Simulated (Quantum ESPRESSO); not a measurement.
# Band gap under strain: 1T-SnF₂ monolayer

Runs of 1T-SnF₂ monolayer, by PBE in Quantum ESPRESSO; each point is a run of its own. Spin–orbit coupling is left out.

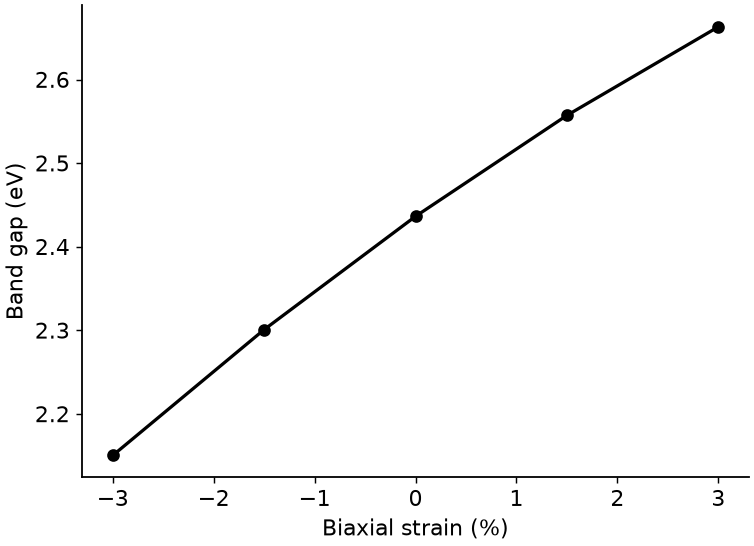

The gap is 2.44 eV in the starting cell, from which the strain counts, 2.15 eV at −3 % and 2.66 eV at +3 %. The gaps are taken between the mesh's k-points, so a finer mesh can make them a little smaller.

Unless a measurement is named, the values are calculated.

The run (Quantum ESPRESSO, whole script of 5 runs, PBE, SnF2, k-mesh 18×18×1, cutoff 40 Ry) took 6 min on 2 MPI ranks of Arm Neoverse V2, shared host.

[This study's Quantum ESPRESSO runs used version 7.5.]
